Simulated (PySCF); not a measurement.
## Two runs on C2H9NSi2

System: C2H9NSi2, SMILES C=CN([SiH3])[SiH3].
Method of run 1: TDDFT X3LYP/def2-SVPD, vertical, IEF-PCM chloroform (non-equilibrium linear response), core orbitals frozen in the response (PySCF 2.14.0).

The geometry comes from this level: GFN2-xTB. Text and figures count atoms from 1; the logs count them from 0 in places.

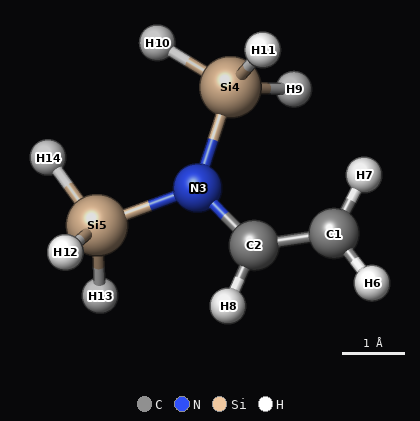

Fig. 1: The structure as given in the input (ball-and-stick view, seen at a tilt; atoms are numbered from 1 in the order of the input). Bond lengths as drawn: C–C 1.33 Å, C–H 1.07 to 1.08 Å, C–N 1.39 Å, H–Si 1.46 to 1.47 Å and N–Si 1.75 Å.

### Input file, run 1
```
{"job": {"kind": "uv", "xc": "X3LYP", "basis": "def2-SVPD", "solvent": "chloroform", "nstates": 12, "ntriplets": 0, "tda": false, "scf": {"damp": 0.1, "guess": "sap"}}, "charge": 0, "multiplicity": 1}
C     -2.049321    -0.695938    -0.100634
C     -0.756543    -0.933084     0.072981
N      0.278186    -0.012689     0.025059
Si    -0.081713     1.665760    -0.309739
Si     1.871438    -0.665935     0.325333
H     -2.762904    -1.497692    -0.036538
H     -2.437685     0.284967    -0.307027
H     -0.431213    -1.946227     0.280295
H     -0.957637     2.189966     0.741411
H      1.201621     2.359326    -0.301681
H     -0.717874     1.768339    -1.625118
H      2.171177    -1.659717    -0.710395
H      1.864371    -1.306341     1.644515
H      2.807416     0.448792     0.279372
```

The first line tells a small driver script what to run in PySCF; the rest is the geometry in Å.

Launched with:
```bash
OMP_NUM_THREADS=1 python <driver script> task.json out
```

Hardware: 1 CPU thread, shared host.

### Output (run 1)
```
damping 0.10 in the first 6 cycles
final grid: 105608 points
cycle   1  E = -700.2648829899  dE =  1.250e+01  |g| = 4.976e+00  |ddm| = 2.460e+02
cycle   2  E = -678.5035517659  dE =  2.176e+01  |g| = 9.634e+00  |ddm| = 2.438e+02
cycle   3  E = -672.4330261143  dE =  6.071e+00  |g| = 4.711e+00  |ddm| = 9.569e+01
cycle   4  E = -662.6249154353  dE =  9.808e+00  |g| = 1.068e+01  |ddm| = 1.273e+02
cycle   5  E = -671.1800838916  dE = -8.555e+00  |g| = 5.859e+00  |ddm| = 1.072e+02
cycle   6  E = -652.2138674726  dE =  1.897e+01  |g| = 1.179e+01  |ddm| = 1.170e+02
cycle   7  E = -667.7518822340  dE = -1.554e+01  |g| = 6.271e+00  |ddm| = 1.183e+02
cycle   8  E = -677.5704247362  dE = -9.819e+00  |g| = 8.635e+00  |ddm| = 8.129e+01
cycle   9  E = -688.4486792479  dE = -1.088e+01  |g| = 7.981e+00  |ddm| = 4.527e+01
cycle  10  E = -691.7479935639  dE = -3.299e+00  |g| = 7.409e+00  |ddm| = 1.653e+01
cycle  11  E = -693.2690363759  dE = -1.521e+00  |g| = 7.227e+00  |ddm| = 1.093e+01
cycle  12  E = -697.9448604062  dE = -4.676e+00  |g| = 6.618e+00  |ddm| = 4.028e+01
cycle  13  E = -701.0595967805  dE = -3.115e+00  |g| = 5.701e+00  |ddm| = 2.905e+01
cycle  14  E = -705.8595693661  dE = -4.800e+00  |g| = 4.709e+00  |ddm| = 8.436e+00
cycle  15  E = -711.1075188478  dE = -5.248e+00  |g| = 2.993e+00  |ddm| = 1.165e+01
cycle  16  E = -701.5946293381  dE =  9.513e+00  |g| = 5.006e+00  |ddm| = 1.641e+01
cycle  17  E = -714.8521519377  dE = -1.326e+01  |g| = 6.386e-01  |ddm| = 1.535e+01
cycle  18  E = -714.8738645686  dE = -2.171e-02  |g| = 6.688e-01  |ddm| = 2.742e+00
cycle  19  E = -714.9741897270  dE = -1.003e-01  |g| = 1.534e-01  |ddm| = 1.115e+00
cycle  20  E = -714.9805703384  dE = -6.381e-03  |g| = 3.448e-02  |ddm| = 2.705e-01
cycle  21  E = -714.9808692500  dE = -2.989e-04  |g| = 1.365e-02  |ddm| = 8.798e-02
cycle  22  E = -714.9809141259  dE = -4.488e-05  |g| = 7.267e-03  |ddm| = 2.377e-02
cycle  23  E = -714.9809268185  dE = -1.269e-05  |g| = 5.389e-04  |ddm| = 1.050e-02
cycle  24  E = -714.9809269165  dE = -9.794e-08  |g| = 1.346e-04  |ddm| = 2.019e-03
cycle  25  E = -714.9809269211  dE = -4.648e-09  |g| = 3.140e-05  |ddm| = 4.120e-04
cycle  26  E = -714.9809269214  dE = -2.574e-10  |g| = 6.039e-06  |ddm| = 8.170e-05
converged SCF energy = -714.9809269214

Static polarisability (au): isotropic 106.732, principal 86.256 105.450 128.492

Singlet excitations
state   eV       nm        f      main configurations
  1   5.1848    239.1   0.00256   H->L 0.99
  2   5.7045    217.3   0.02543   H->L+2 0.94
  3   5.7397    216.0   0.29886   H->L+1 0.95
  4   6.0713    204.2   0.00747   H->L+3 0.55, H->L+4 0.41
  5   6.2609    198.0   0.00272   H->L+4 0.51, H->L+3 0.43
  6   6.4177    193.2   0.00557   H->L+5 0.94
  7   6.7391    184.0   0.01742   H->L+7 0.86
  8   6.7680    183.2   0.06762   H->L+6 0.89
  9   6.8979    179.7   0.00220   H->L+8 0.91
 10   7.5942    163.3   0.10319   H->L+9 0.94
 11   7.6642    161.8   0.01315   H->L+10 0.87
 12   7.7726    159.5   0.00273   H-1->L 0.92
```

The input of run 2 differs as follows (lines with − go, lines with + come):
```diff
-"basis": "def2-SVPD"
-"solvent": "chloroform"
+"basis": "6-31G"
+"solvent": "water"
-"scf": {"damp": 0.1
-"guess": "sap"}
```

Predict how the results change.

The total energies belong to different models, so their difference says nothing on which is more stable or more accurate. The HOMO goes from −6.17 to −5.72 eV. The LUMO goes from 0.05 to 0.52 eV. The dipole moment goes from 0.85 to 1.19 D. The strongest computed line goes from 5.74 to 6.21 eV (the strongest in each run, whichever transition that is). The SCF takes 13 iterations against 26. The basis functions go from 180 to 71.

### Output (run 2)
```
coarse grid: 12064 points
cycle   1  E = -715.1002094681  dE =  4.509e-01  |g| = 4.377e-01  |ddm| = 3.370e+00
cycle   2  E = -715.0698682720  dE =  3.034e-02  |g| = 5.646e-01  |ddm| = 1.005e+00
cycle   3  E = -715.1478255256  dE = -7.796e-02  |g| = 7.410e-02  |ddm| = 6.088e-01
cycle   4  E = -715.1489374606  dE = -1.112e-03  |g| = 2.911e-02  |ddm| = 9.857e-02
cycle   5  E = -715.1491335290  dE = -1.961e-04  |g| = 1.012e-02  |ddm| = 3.380e-02
cycle   6  E = -715.1491602751  dE = -2.675e-05  |g| = 1.383e-03  |ddm| = 1.037e-02
cycle   7  E = -715.1491608616  dE = -5.865e-07  |g| = 2.249e-04  |ddm| = 2.171e-03
final grid: 105608 points
cycle   8  E = -715.0897018833  dE = -7.541e-06  |g| = 3.872e-03  |ddm| = 1.764e-02
cycle   9  E = -715.0896991197  dE =  2.764e-06  |g| = 5.273e-03  |ddm| = 1.030e-02
cycle  10  E = -715.0897059022  dE = -6.783e-06  |g| = 9.956e-04  |ddm| = 5.950e-03
cycle  11  E = -715.0897061367  dE = -2.345e-07  |g| = 1.211e-04  |ddm| = 9.344e-04
cycle  12  E = -715.0897061410  dE = -4.301e-09  |g| = 3.861e-05  |ddm| = 1.970e-04
cycle  13  E = -715.0897061413  dE = -3.358e-10  |g| = 1.438e-05  |ddm| = 4.218e-05
converged SCF energy = -715.0897061413

Static polarisability (au): isotropic 87.156, principal 64.282 85.849 111.336

Singlet excitations
state   eV       nm        f      main configurations
  1   5.1844    239.1   0.00022   H->L 0.99
  2   6.2096    199.7   0.31083   H->L+1 0.93
  3   6.2557    198.2   0.00309   H->L+2 0.98
  4   6.7909    182.6   0.00161   H->L+3 0.95
  5   7.0769    175.2   0.00060   H->L+4 0.66, H->L+5 0.30
  6   7.5517    164.2   0.06915   H->L+5 0.63, H->L+4 0.28
  7   8.0070    154.8   0.01868   H->L+6 0.98
  8   8.0207    154.6   0.00003   H-1->L 0.97
  9   8.4168    147.3   0.11065   H->L+7 0.97
 10   8.5199    145.5   0.00013   H->L+8 0.75, H->L+9 0.20
 11   8.6626    143.1   0.04087   H-2->L 0.93
 12   8.8321    140.4   0.00196   H->L+9 0.62, H->L+8 0.21
```

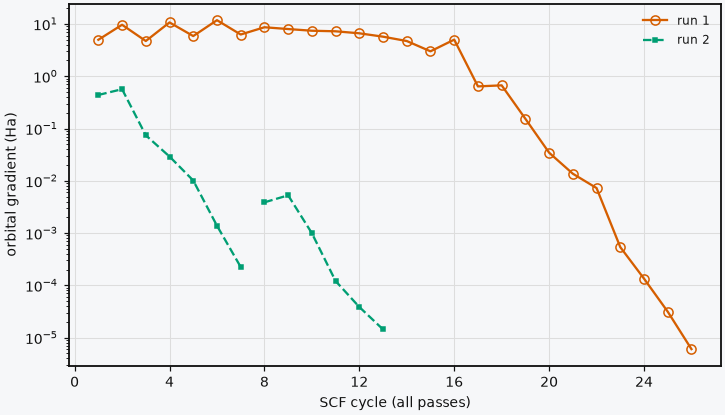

Fig. 2: Convergence of the two runs: orbital gradient against the SCF cycle. A break in a curve parts two SCF passes (coarse and final grid). Run 1 takes 26 cycles in all, and run 2 takes 13.

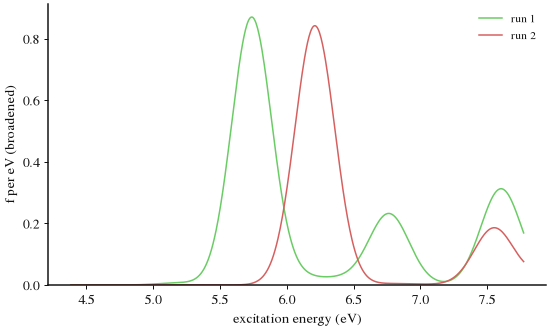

Fig. 3: Absorption of the two runs from their computed states, each broadened by a Gaussian of 0.35 eV full width; the range ends where the shorter list of states ends.

### The two runs side by side

| quantity | run 1 | run 2 |
| --- | --- | --- |
| outcome | converged | converged |
| total energy (hartree) | −714.980927 | −715.089706 |
| HOMO (eV) | −6.17 | −5.72 |
| LUMO (eV) | 0.05 | 0.52 |
| dipole moment (D) | 0.85 | 1.19 |
| lowest excitation (eV) | 5.18 | 5.18 |
| SCF iterations | 26 | 13 |
| strongest computed line (eV) | 5.74 | 6.21 |
| basis functions | 180 | 71 |
| wall time (shared host) | 56 s | 12 s |

Hardware for the timed runs behind this: one thread of Arm Neoverse N1. The machines were shared with other jobs.
